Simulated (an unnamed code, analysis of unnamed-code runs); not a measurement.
# V_Cu (site 1) in monolayer Cu2SO4: energy, spin and levels

We look for the structure, spin, formation energy and gap states of neutral V_Cu (site 1) in monolayer Cu2SO4. Model: a cell of 42 host atoms with 1 Cu taken out.

Calculated with the unnamed code; plane-wave PAW DFT, PBEsol; supercells relaxed in a periodic cell with vacuum, the primitive cell and the final single points with the Coulomb interaction cut along the normal.

### Step 1. The starting structure

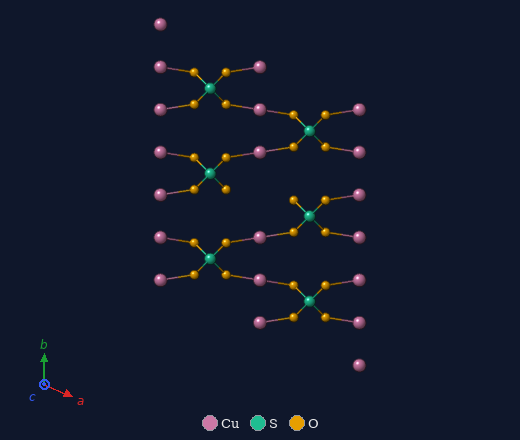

The cell as given, from above (copper pink, sulfur teal, oxygen orange). Bonds to atoms that aren't drawn are left out. Some periodic images of atoms are drawn too.

The cell holds 41 atoms: 11 Cu, 6 S and 24 O. Its edges and angles: a = 11.502 Å, b = 13.591 Å, c = 30.000 Å, α = 90.0°, β = 90.0°, γ = 113.2°. It derives from Cu2SO4 (Cu2SO4 monolayer (from Fddd)), repeated 2×3×1. Vacuum lies along c. Nearest the centre at fractional (0.500, 0.500, 0.477): O34 at 1.83 Å, O12 at 1.83 Å, Cu35 at 2.65 Å, Cu29 at 2.65 Å, S10 at 2.96 Å, S30 at 2.96 Å, O13 at 3.11 Å, O31 at 3.11 Å.

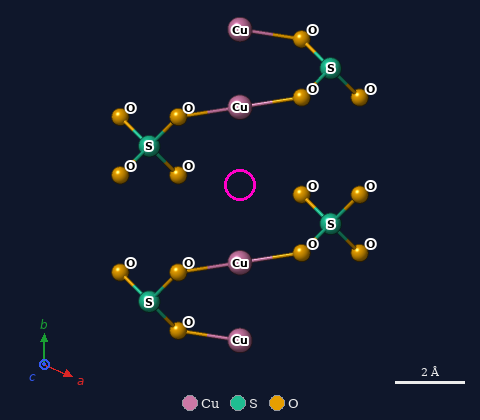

The atoms within 5 Å of the centre. A ring marks the centre wherever it is empty.

Coordinates:

```xyz
41
Lattice="11.5015 -0.0469 0.0000 -5.3020 12.5138 0.0000 0.0000 0.0000 30.0000" Properties=species:S:1:pos:R:3
Cu    0.0000    0.0000   15.6918
Cu   -0.8837    2.0856   14.3082
S     1.9917    2.0739   15.0000
O     1.5447    0.9621   15.8914
O     3.1014    1.6216   14.1086
O     2.4387    3.1857   15.8914
O     0.8820    2.5262   14.1086
Cu   -1.7673    4.1713   15.6918
Cu   -2.6510    6.2569   14.3082
S     0.2244    6.2452   15.0000
O    -0.2226    5.1333   15.8914
O     1.3341    5.7929   14.1086
O     0.6714    7.3570   15.8914
O    -0.8854    6.6974   14.1086
Cu   -3.5347    8.3425   15.6918
Cu   -4.4184   10.4281   14.3082
S    -1.5430   10.4164   15.0000
O    -1.9900    9.3046   15.8914
O    -0.4333    9.9641   14.1086
O    -1.0960   11.5282   15.8914
O    -2.6527   10.8687   14.1086
Cu    5.7508   -0.0235   15.6918
Cu    4.8671    2.0622   14.3082
S     7.7425    2.0504   15.0000
O     7.2955    0.9386   15.8914
O     8.8522    1.5982   14.1086
O     8.1895    3.1623   15.8914
O     6.6327    2.5027   14.1086
Cu    3.9834    4.1478   15.6918
S     5.9751    6.2217   15.0000
O     5.5281    5.1098   15.8914
O     7.0848    5.7694   14.1086
O     6.4221    7.3335   15.8914
O     4.8654    6.6740   14.1086
Cu    2.2161    8.3190   15.6918
Cu    1.3324   10.4047   14.3082
S     4.2078   10.3929   15.0000
O     3.7608    9.2811   15.8914
O     5.3175    9.9407   14.1086
O     4.6548   11.5048   15.8914
O     3.0980   10.8452   14.1086
```

The cell's shortest repeat is 11.5 Å.

### Step 2. The perfect sheet

One layer is cut from the bulk crystal and relaxed, atoms and in-plane cell, with the Coulomb interaction cut along the normal so that the layer doesn't feel its images.

File cell/input.yaml:

```yaml
crystal:
  lattice:
    - [5.903236, 0.0, 0.0]
    - [-1.79691, 4.241023, 0.0]
    - [0.0, 0.0, 25.774454]
  atoms:
    - { symbol: Cu, position: [0.0, 0.0, 0.5301221] }
    - { symbol: Cu, position: [0.0, 0.5, 0.4698779] }
    - { symbol: S, position: [0.5, 0.5, 0.5] }
    - { symbol: O, position: [0.343449, 0.236927, 0.5344227] }
    - { symbol: O, position: [0.656551, 0.393478, 0.4655773] }
    - { symbol: O, position: [0.656551, 0.763073, 0.5344227] }
    - { symbol: O, position: [0.343449, 0.606522, 0.4655773] }
  periodic: [true, true, false]
basis:
  ecutwfc: 420
  xc_grid: 2
hamiltonian:
  xc: pbesol
kpoints:
  mp_grid: { grid: [8, 8, 1] }
scf:
  occupations: { method: fermi_dirac, width: 0.02 }
  max_iter: 80
relax:
  f_tol: 0.005
  max_steps: 60
  cell: {}
output:
  forces: true
checkpoint:
  write: "../cell.run"
  compress: false
  write_wavefunctions: false
  write_every: 100000
```

Command:

```
> dft run input.yaml --threads 4 --pin off --max-ram 10362MiB --backend cpu --events-out ev --progress --plain --runs-dir out
```

Numbers of over 12 decimals in the logs are rounded to 6 here.

What it wrote:

```text
[... repeated set-up lines and file paths are left out, and long positions are rounded to six places ...]
Warning: crystal.periodic: the lattice vector that does not repeat stood 0.000° off the slab's normal, 25.774 Å along it as the deck builds it. [...]
crystal.periodic: the lattice vector that does not repeat stood 0.000° off the slab's normal, 25.774 Å along it as the deck builds it. [...]
Engine: dft, x86_64-unknown-linux-gnu
Pseudopotentials: kind: paw
Pseudopotential: Cu, paw, valence charge 19, recommended cutoff 420 eV (normal), Cu.paw
Pseudopotential: S, paw, valence charge 6, recommended cutoff 420 eV (normal), S.paw
Pseudopotential: O, paw, valence charge 6, recommended cutoff 420 eV (normal), O.paw
Functional definition: PBEsol
  exchange = pbesol_x
  correlation = pbesol_c
Crystal: 7 atoms, lattice volume = 684.701 Å³
Basis set: ecut = 420 eV, 13403 PW (Γ), exchange–correlation on 80×64×384 points (8 copies of the dense FFT grid, shifted against one another)
Bands: 41, of which v1, the nominal top of the filled ones, is band 34 counted from 1 (33 counted from 0)
Symmetry: 4 space group operations
Space group: C222 (ITA 21), of the structure as read, at distance tolerance 8.8e-5 Å
k-points: 21 of 64
Non-local potential: Cu, projectors of the file, l = 0: 3, l = 1: 2, l = 2: 3, l = 3: 1
Non-local potential: S, projectors of the file, l = 0: 2, l = 1: 2, l = 2: 2
Non-local potential: O, projectors of the file, l = 0: 2, l = 1: 2, l = 2: 1
PAW form: soft (Blöchl's): semilocal exchange-correlation on the pseudo side does not see the compensation charge
PAW frozen core: Cu, regenerated for the run's functional, and the local potential with it (the file was generated under x = pbe(κ = 0.804, μ = 0.219515), c = pbe(β = 0.066725))
PAW frozen core: S, regenerated for the run's functional, and the local potential with it (the file was generated under x = pbe(κ = 0.804, μ = 0.219515), c = pbe(β = 0.066725))
PAW frozen core: O, regenerated for the run's functional, and the local potential with it (the file was generated under x = pbe(κ = 0.804, μ = 0.219515), c = pbe(β = 0.066725))
PAW one-centre angular grid: Cu, 590 points (default); XC on 64 Gauss nodes
PAW one-centre angular grid: S, 110 points (default); XC on 64 Gauss nodes
PAW one-centre angular grid: O, 110 points (default); XC on 64 Gauss nodes
Initial density: superposition of atomic densities (neutral atoms: chi_scale 0, normalization atom), corrected by the library's trained network
Initial wavefunctions: pseudopotential atomic-orbital guess
Functional: x = pbesol(κ = 0.804, μ = 0.123457), c = pbesol(β = 0.046)
[...]
relax step   8: F+E_penalty+E_count = -16301.63062110 eV  Δ(F+E_penalty+E_count) = +7.386e-4 eV  max|allowed force component| = 3.357e-3 eV/Å  Δτ_max = 0.0000 Å  P = -0.023 N/m  Ω = 654.907 Å³  fix = [c, alpha, beta]  reactions: c +0.000 N/m  stress off target by 4.89e-2 N/m on what of the cell is left free  SCF on the basis re-selected at this cell (its energy is not comparable with the rows above)  (7 SCF iters)
basis re-selected at this cell: Δ(F+E_penalty+E_count) = +7.386e-4 eV, ΔP = -0.004 N/m vs the last step (what re-selecting the basis moved, of the pressure what is left beyond the Pulay correction that the steps carried, after the strain that the cell walked [...]
SCF converged after 7 iterations
Free energy (F): -16301.630621 eV
Harris-Foulkes:  -16301.630621 eV  (|F-HF|=2.00e-11)
Internal energy: -16301.630621 eV  (E = F + TS)
E sigma→0 (E₀):  -16301.630621 eV
Fermi energy:    -4.354575 eV
--- Per-component energies (eV) ---
  E_band       = -1987.546357
  E_kinetic    = 1419.426286
  E_local      = -115948.767780  (includes V_loc(G=0)·N_el)
  E_nonlocal   = 1022.363789
  E_hartree    = 56640.294958
  E_xc         = -560.153121
  E_vxc        = -684.925330  (∫ρ·V_xc dr)
  E_paw        = -4463.178549  (= ΣΔE_a)
  E_vpaw       = -1076.243350  (= ΣTr[D̂ρ^β])
  E_aug_tail   = 0.010230  (compensation charges beyond the density's cutoff)
  E_ewald      = 45587.758060
  E_core_change = 0.615505  (= ΣΔE_core)
  E_smearing   = -0.000000  (= −TS)
  E_closure    = 0.000000  (closes the sum)
  Σ components = -16301.630621   (vs F -16301.630621, Δ=0.00e0)
--- Forces (eV/Å), atoms counted from 1 ---
  atom   1  Cu    -0.00000000    -0.00000000     0.00335716
  atom   2  Cu    -0.00000000     0.00000000    -0.00335716
  atom   3  S      0.00000000     0.00000000    -0.00000000
  atom   4  O      0.00218855    -0.00038833     0.00008899
  atom   5  O     -0.00124338    -0.00184243    -0.00008899
  atom   6  O     -0.00218855     0.00038833     0.00008899
  atom   7  O      0.00124338     0.00184243    -0.00008899
  max |Σ_I F_I| component: 6.94e-18 eV/Å
--- 2D stress c σ (N/m, compression-positive) ---
       -0.004644       0.018748      -0.000000
        0.018748      -0.040949       0.000000
        0.000000       0.000000       0.000000
  P = ½ c Tr σ = -0.0228 N/m
--- Relaxed structure (6 steps of the walk, 6 accepted, 2 SCFs on fresh bases) ---
  F+E_penalty+E_count = -16301.63062110 eV   max|allowed force component| = 3.357e-3 eV/Å   (the final SCF, on the basis selected at the relaxed cell)
  cell:  # Å, volume = 654.9074 Å³
    - [5.750751, -0.023460, 0.0]
    - [-1.767349, 4.171254, 0]
    - [0.0, 0, 27.348905]
  atoms:
    - { symbol: Cu, position: [0, -1.1686690921760243e-19, 0.496510] }
    - { symbol: Cu, position: [0.0, 0.5, 0.445921] }
    - { symbol: S, position: [0.5, 0.5, 0.471215] }
    - { symbol: O, position: [0.340078, 0.232552, 0.503809] }
    - { symbol: O, position: [0.659922, 0.392474, 0.438622] }
    - { symbol: O, position: [0.659922, 0.767448, 0.503809] }
    - { symbol: O, position: [0.340078, 0.607526, 0.438622] }
```

It took 75 s on 4 threads of Intel Xeon Platinum 8488C (Sapphire Rapids), shared host; peak memory 1.3 GiB.

The in-plane vectors went from 5.903 and 4.606 Å, as in the bulk, to 5.751 and 4.530 Å; the layer is 1.78 Å thick between its outer atoms.

### Step 3. Does the sheet stay flat and symmetric?

The defect-free supercell is relaxed from atoms displaced by 0.08 Å at random. A buckling or a charge-density wave of the sheet itself would otherwise be counted to the defect.

File pristine.relax/input.yaml:

```yaml
crystal:
  lattice:
    - [11.5015029622, -0.0469201241, 0.0]
    - [-5.302046635, 12.5137627684, 0.0]
    - [0.0, 0.0, 14.0]
  atoms:
    - { symbol: Cu, position: [0.0, 0.0, 0.5494128261] }
    - { symbol: Cu, position: [0.0, 0.1666666667, 0.4505871739] }
    - { symbol: S, position: [0.25, 0.1666666667, 0.5] }
    - { symbol: O, position: [0.1700390103, 0.077517335, 0.5636706172] }
[... 32 atom lines left out ...]
    - { symbol: Cu, position: [0.5, 0.8333333333, 0.4505871739] }
    - { symbol: S, position: [0.75, 0.8333333333, 0.5] }
    - { symbol: O, position: [0.6700390103, 0.7441840017, 0.5636706172] }
    - { symbol: O, position: [0.8299609897, 0.7974913282, 0.4363293828] }
    - { symbol: O, position: [0.8299609897, 0.922482665, 0.5636706172] }
    - { symbol: O, position: [0.6700390103, 0.8691753385, 0.4363293828] }
basis:
  ecutwfc: 420
  xc_grid: 2
hamiltonian:
  xc: pbesol
kpoints:
  mp_grid: { grid: [2, 1, 1] }
scf:
  occupations: { method: fermi_dirac, width: 0.01 }
  max_iter: 80
output:
  forces: true
relax:
  f_tol: 0.015
  max_steps: 100
  random_displacement: { amplitude: 0.08, seed: 4536 }
```

What it wrote:

```text
[...]
Crystal: 42 atoms, lattice volume = 2011.496 Å³
Basis set: ecut = 420 eV, 39273 PW (Γ), exchange–correlation on 160×192×192 points (8 copies of the dense FFT grid, shifted against one another)
Bands: 246, of which v1, the nominal top of the filled ones, is band 204 counted from 1 (203 counted from 0)
Symmetry: 1 space group operations
k-points: 2
[...]
SCF iter   1: F=—  HF=-97805.826168 eV  |F-HF|=—  |Δ(HF+E_count)|=         —  Δρ=6.50e-3  dr2=7.05e-1  ethr=1.77e-3  ⟨swp⟩=8.0  Hψ=2497  notcnv=0  defer=52
[...]
SCF iter   9: F=-97805.654471 eV  HF=-97805.654466 eV  |F-HF|=4.96e-6  |Δ(HF+E_count)|=   6.91e-6  Δρ=1.48e-5  dr2=3.82e-6  ethr=1.38e-9  ⟨swp⟩=3.0  Hψ=1589  notcnv=0
SCF 1 converged in 9 iterations: F = -97805.654471 eV  dr2 = 3.82e-6
[...]
- { symbol: O, position: [0.330247, 0.588225, 0.565092] }
    - { symbol: O, position: [0.170725, 0.536634, 0.437488] }
    - { symbol: Cu, position: [-0.000556, 0.666722, 0.550632] }
    - { symbol: Cu, position: [-0.001010, 0.832338, 0.450170] }
    - { symbol: S, position: [0.249156, 0.833064, 0.500129] }
[...]
- { symbol: Cu, position: [0.499482, 0.000259, 0.548061] }
    - { symbol: Cu, position: [0.500122, 0.166831, 0.448475] }
    - { symbol: S, position: [0.749904, 0.166505, 0.498260] }
[...]
- { symbol: Cu, position: [0.499840, 0.332809, 0.548343] }
    - { symbol: Cu, position: [0.500435, 0.500391, 0.450641] }
    - { symbol: S, position: [0.750089, 0.499858, 0.500384] }
[...]
- { symbol: Cu, position: [0.500154, 0.666371, 0.550605] }
    - { symbol: Cu, position: [0.498896, 0.832242, 0.450766] }
    - { symbol: S, position: [0.749467, 0.833099, 0.499844] }
    - { symbol: O, position: [0.670149, 0.744579, 0.564362] }
    - { symbol: O, position: [0.828932, 0.796695, 0.436177] }
    - { symbol: O, position: [0.829852, 0.922938, 0.562687] }
    - { symbol: O, position: [0.668913, 0.868231, 0.436127] }
[key lines of the parts left out:]
SCF converged after 4 iterations
Free energy (F): -97809.781189 eV
Fermi energy:    -1.032671 eV
```

Wall time 1.7 min (4 threads); peak memory 4.4 GiB; 6.4 min of CPU time.

At a 2×1×1 Γ-centred mesh the symmetric supercell lies within 1 meV an atom of the primitive cell's dense mesh.

It returns to the energy of the symmetric cell, so the symmetric sheet is kept as the host.

### Step 4. Band edges against the vacuum level

With the interaction cut along the normal, the potential far from the sheet is the zero of energy, so band edges and defect states of different cells share one scale, as long as a cell has no dipole along the normal.

File host/input.yaml:

```yaml
crystal:
  lattice:
    - [5.7507514811, -0.0234600621, 0.0]
    - [-1.7673488783, 4.1712542561, 0.0]
    - [0.0, 0.0, 30.0]
  atoms:
    - { symbol: Cu, position: [0.0, 0.0, 0.5230593188] }
    - { symbol: Cu, position: [0.0, 0.5, 0.4769406812] }
    - { symbol: S, position: [0.5, 0.5, 0.5] }
    - { symbol: O, position: [0.3400780206, 0.2325520051, 0.5297129547] }
    - { symbol: O, position: [0.6599219794, 0.3924739845, 0.4702870453] }
    - { symbol: O, position: [0.6599219794, 0.7674479949, 0.5297129547] }
    - { symbol: O, position: [0.3400780206, 0.6075260155, 0.4702870453] }
  periodic: [true, true, false]
basis:
  ecutwfc: 420
  xc_grid: 2
hamiltonian:
  xc: pbesol
kpoints:
  mp_grid: { grid: [4, 3, 1] }
  band_path: { path: [VBM, CBM], npoints: 1 }
scf:
  occupations: { method: fixed }
  max_iter: 80
output:
  forces: true
  eigenvalues: true
  write_potential: true
  volumetric_format: npy
```

What it wrote:

```text
[...]
Warning: crystal.symmetry: narrowed to the stabiliser of the k-point mesh — unitary ops 4 → 2; [...]
[...]
Crystal: 7 atoms, lattice volume = 718.392 Å³
Basis set: ecut = 420 eV, 14111 PW (Γ), exchange–correlation on 80×64×432 points (8 copies of the dense FFT grid, shifted against one another)
Bands: 41, of which v1, the nominal top of the filled ones, is band 34 counted from 1 (33 counted from 0)
Symmetry: 2 space group operations
k-points: 7 of 12
[...]
SCF iter   1: F=—  HF=-16301.657543 eV  |F-HF|=—  |Δ(HF+E_count)|=         —  Δρ=4.37e-3  dr2=1.13e-1  ethr=1.77e-3  ⟨swp⟩=7.4  Hψ=1443  notcnv=0  defer=35
[...]
SCF iter   9: F=-16301.630389 eV  HF=-16301.630389 eV  |F-HF|=1.10e-7  |Δ(HF+E_count)|=   1.52e-7  Δρ=2.79e-6  dr2=4.33e-8  ethr=1.47e-10  ⟨swp⟩=40.9  Hψ=3794  notcnv=0
SCF 1 converged in 9 iterations: F = -16301.630389 eV  dr2 = 4.33e-8
[...]
NSCF: frozen V_eff on 20 k-points
[...]
WARN: The output density's exchange-correlation potential varies sharply where the density is thin. Do not read a vacuum level from v_tot or v_xc, or from such a field of the output density. [...]
SCF converged after 9 iterations
Free energy (F): -16301.630389 eV
[...]
Internal energy: -16301.630389 eV  (E = F + TS)
E sigma→0 (E₀):  -16301.630389 eV
Fermi energy:    -5.437456 eV
[...]
--- Forces (eV/Å), atoms counted from 1 ---
  atom   1  Cu     0.00000000     0.00000000     0.00463657
  atom   2  Cu     0.00000000     0.00000000    -0.00448318
  atom   3  S      0.00000000     0.00000000     0.00013348
  atom   4  O      0.00243779     0.00037015     0.00014416
  atom   5  O     -0.00203864    -0.00143759    -0.00027304
  atom   6  O     -0.00243779    -0.00037015     0.00014416
  atom   7  O      0.00203864     0.00143759    -0.00027304
  max |Σ_I F_I| component: 2.91e-5 eV/Å
--- Band table (eV; the first three rows and the last of 7) ---
[...]
[... further k-points left out ...]
  ° read free of the cell's end (the report's vacuum.weakly_bound_levels)
  °? not known for the slab's own: over its row's bound_up_to_ev there, or no deeper under its free states than its continued_xc_part_ev in size
```

It took 21 s on 4 threads; peak memory 1.2 GiB.

In the SCF lines HF is the Harris–Foulkes energy and dr2 the Hartree energy of the density residual, in eV; the loop may stop once dr2 is under the threshold and the program's other checks hold. Hψ counts applications of the Hamiltonian.

The band edges were searched for over the zone, on the density of this mesh. The valence top lies 5.44 eV and the conduction bottom 3.28 eV below the vacuum level: a gap of 2.16 eV.

(Part 1 of 3 ends here.)

[Logs are printed without paths, hosts, clocks, repeated set-up lines and the standing remarks that a program may print on its own settings, such as how far it seeks lower states.]

[Hosts, paths, dates, database ids (printed as entryN), source tags and the programs' standing remarks are cut or masked in the printed files.]

[Maps of the electrostatic potential energy from the unnamed code leave out the sawtooth potential of an applied field or a dipole correction, so their vacuum need not be flat.]
